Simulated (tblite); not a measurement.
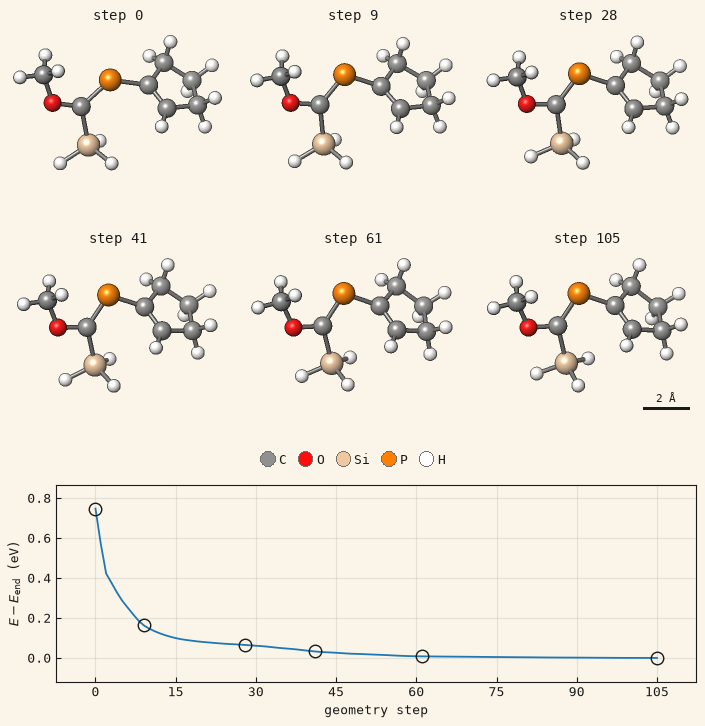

Frames of a relaxation of C7H13OPSi, marked on the history of the run. A ball-and-stick model, seen from a free direction.

Computed with GFN2-xTB geometry optimisation, gas phase (tblite). 

**Describe the path.**

After 105 geometry steps the energy has fallen by 0.747 eV. An H atom moves most after the best rigid fit: 0.87 Å. By element the largest moves are H 0.87 Å, P 0.44 Å, Si 0.41 Å, C 0.33 Å, O 0.27 Å. Some distances before and after: C–O 1.452 → 1.402 Å, H–Si 1.490 → 1.461 Å, C–P 1.720 → 1.697 Å, C–C 1.523 → 1.536 Å. Bond angles that change, for instance: C–P–C 125.5° → 100.5°, Si–C–P 119.6° → 131.6°, O–C–Si 115.2° → 107.2°. Groups turn about C–Si by about 25°. From step 0 to 9: the P atom moves most (0.24 Å), energy −0.584 eV. From step 9 to 28: an H atom moves most (0.21 Å), energy −0.099 eV. From step 28 to 41: an H atom moves most (0.31 Å), energy −0.032 eV. From step 41 to 61: an H atom moves most (0.27 Å), energy −0.025 eV. From step 61 to 105: an H atom moves most (0.24 Å), energy −0.008 eV.

```
step  E − E(0), eV
   0        0.0000
   1       -0.1770
   2       -0.3251
   3       -0.3714
   4       -0.4189
   5       -0.4608
   6       -0.4946
   7       -0.5276
   8       -0.5591
   9       -0.5835
  10       -0.6000
  15       -0.6479
  20       -0.6670
  25       -0.6775
  30       -0.6861
  35       -0.6985
  40       -0.7120
  45       -0.7214
  50       -0.7281
  55       -0.7337
  60       -0.7389
  65       -0.7403
  70       -0.7414
  75       -0.7427
  80       -0.7438
  85       -0.7450
  90       -0.7456
  95       -0.7464
 100       -0.7470
 105       -0.7472
```
